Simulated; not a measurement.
# Be3V: one candidate structure

Aim: relax Be3V from this start, Ni3Sn (D0_19) type (P6_3/mmc, No. 194), and see where it ends.

Method: DFT PBE, scalar-relativistic, plane waves, PAW.

### Step 1. The system as given

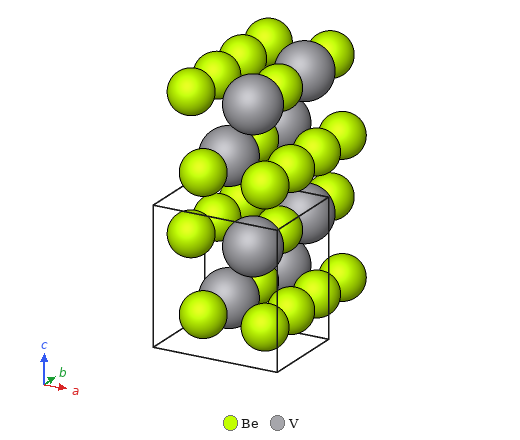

Start, viewed slightly off an axis; beryllium green, vanadium grey. 1×2×2 cells are drawn.

Structure file:

```
Be V
1.0
     4.70326    0.00000    0.00000
    -2.35163    4.07315    0.00000
     0.00000    0.00000    3.77509
Be V
6 2
Direct
  0.83300 0.66600 0.25000
  0.16700 0.83300 0.75000
  0.33400 0.16700 0.25000
  0.16700 0.33400 0.75000
  0.83300 0.16700 0.25000
  0.66600 0.83300 0.75000
  0.33333 0.66667 0.25000
  0.66667 0.33333 0.75000
```

### Step 2. Probe: one point at the start

Contents of input.yaml:

```yaml
crystal:
  lattice:
    - [4.7032629095, 0.0, 0.0]
    - [-2.3516314547, 4.0731451603, 0.0]
    - [0.0, 0.0, 3.7750941622]
  atoms:
    - { symbol: Be, position: [0.833, 0.666, 0.25] }
    - { symbol: Be, position: [0.167, 0.833, 0.75] }
    - { symbol: Be, position: [0.334, 0.167, 0.25] }
    - { symbol: Be, position: [0.167, 0.334, 0.75] }
    - { symbol: Be, position: [0.833, 0.167, 0.25] }
    - { symbol: Be, position: [0.666, 0.833, 0.75] }
    - { symbol: V, position: [0.3333333333, 0.6666666667, 0.25], spin: 2.0 }
    - { symbol: V, position: [0.6666666667, 0.3333333333, 0.75], spin: 2.0 }
basis:
  ecutwfc: 420
kpoints:
  mp_grid: { grid: [6, 6, 6] }
hamiltonian:
  xc: pbe
scf:
  occupations: { method: gaussian, width: 0.1 }
  lower_state_search: "off"
output:
  forces: true
  stress: true
  eigenvalues: true
  populations: true
magnetization:
  spin_polarized: true
```

Launch:

```sh
$ dft run input.yaml --threads 1 --pin off --max-ram 2560MiB --backend cpu --events-out ev --progress --plain --runs-dir out
```

The log of the run, shortened:

```text
Warning: RAYON_NUM_THREADS=1 ignored (pool sized by the plan → 1); use --threads N
[...]
Pseudopotentials: kind: paw
Pseudopotential: Be, paw, valence charge 2, recommended cutoff 420 eV (normal), Be.paw
Pseudopotential: V, paw, valence charge 13, recommended cutoff 420 eV (normal), V.paw
Functional definition: PBE
[...]
Crystal: 8 atoms, lattice volume = 72.320 Å³
Basis set: ecut = 420 eV, 1387 PW (Γ), exchange–correlation on 64×64×54 points (8 copies of the dense FFT grid, shifted against one another)
Bands: 29, of which v1, the nominal top of the filled ones, is band 19 counted from 1 (18 counted from 0)
Symmetry: 24 space group operations
Space group: P63/mmc (ITA 194), of the structure as read, at distance tolerance 4.2e-5 Å
Magnetic group: BNS 194.263 (UNI 1493), of the structure as read, at distance tolerance 4.2e-5 Å
k-points: 28 of 216
[...]
WARN: the starting moments were not kept: the SCF closed with an absolute magnetisation of 2.3e-5 μB, where they sum to 4 μB in size (2 sites). That is at most 0.1 of that sum. Measured as dr2_m measures the in/out step, that magnetisation stands 1.6e-10 eV from none, at or under the [...]
  atom   3  Be    -0.69012234    -0.39844232     0.00000000
  atom   4  Be    -0.00000000    -0.79688463     0.00000000
  atom   5  Be     0.69012234    -0.39844232     0.00000000
  atom   6  Be     0.69012234     0.39844232     0.00000000
  atom   7  V      0.00000000    -0.00000000     0.00000000
  atom   8  V     -0.00000000     0.00000000     0.00000000
[...]
--- Stress (GPa, compression-positive) ---
       11.114732       0.000000       0.000000
        0.000000      11.114732       0.000000
        0.000000       0.000000       0.450376
  P = ⅓ Tr σ = 7.5599 GPa (75.599 kbar)
--- Band table (eV; the first three rows and the last of 56) ---
[...]
--- Löwdin populations: 8 sites ---
  site symbol       q [e]    m [muB]
     0     Be      1.1097     0.0000
     1     Be      1.1097     0.0000
     2     Be      1.1097     0.0000
     3     Be      1.1097     0.0000
     4     Be      1.1097     0.0000
     5     Be      1.1097     0.0000
     6      V     13.7744    -0.0000
     7      V     13.7744    -0.0000
  spilling = 0.099809 (of n_electrons = 38.000000)
```

Wall time 8.2 s (1 thread of Intel Xeon 6975P-C (Granite Rapids), shared host); peak memory 0.43 GiB.

Per atom:

```
atom  Löwdin electrons
 Be1              1.11
 Be2              1.11
 Be3              1.11
 Be4              1.11
 Be5              1.11
 Be6              1.11
  V7             13.77
  V8             13.77
```

The Löwdin counts miss 3.79 of the 38 electrons, which the atomic orbitals do not span, so they are no charges.

From the probe: pressure 7.6 GPa, largest force 0.80 eV/Å, gap on this mesh none (metal). With stress or forces this large, a rough relaxation on a coarse mesh goes ahead of the careful one.

(Continued in part 2 of 4.)
